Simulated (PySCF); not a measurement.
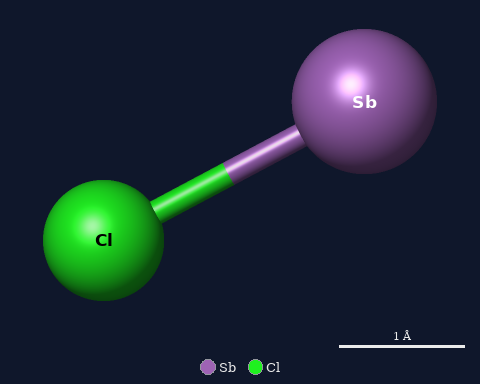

A diatomic species, drawn at its PBE0/STO-3G (UKS) bond length. State: neutral, triplet. Singly occupied orbitals: π↑↑. Program: PySCF 2.14.0; non-relativistic.

Give the equilibrium distance and the harmonic wavenumber with CCSD(T)/STO-3G (UHF); HF/STO-3G (UHF); MN15/STO-3G (UKS); MP2/STO-3G (UHF); PBE/STO-3G (UKS); PBE0/STO-3G (UKS); SCS-MP2/STO-3G (UHF); TPSS/STO-3G (UKS); r2SCAN/STO-3G (UKS).

The species is SbCl.

```json
{"level": "CCSD(T)/STO-3G (UHF)", "r_e (Å)": "2.386", "ω_e (cm⁻¹)": "403"}
{"level": "HF/STO-3G (UHF)", "r_e (Å)": "2.364", "ω_e (cm⁻¹)": "427"}
{"level": "MN15/STO-3G (UKS)", "r_e (Å)": "2.360", "ω_e (cm⁻¹)": "410"}
{"level": "MP2/STO-3G (UHF)", "r_e (Å)": "2.375", "ω_e (cm⁻¹)": "416"}
{"level": "PBE/STO-3G (UKS)", "r_e (Å)": "2.383", "ω_e (cm⁻¹)": "393"}
{"level": "PBE0/STO-3G (UKS)", "r_e (Å)": "2.367", "ω_e (cm⁻¹)": "408"}
{"level": "SCS-MP2/STO-3G (UHF)", "r_e (Å)": "2.380", "ω_e (cm⁻¹)": "412"}
{"level": "TPSS/STO-3G (UKS)", "r_e (Å)": "2.384", "ω_e (cm⁻¹)": "394"}
{"level": "r2SCAN/STO-3G (UKS)", "r_e (Å)": "2.374", "ω_e (cm⁻¹)": "400"}
```

The run warned: fragment energies failed.
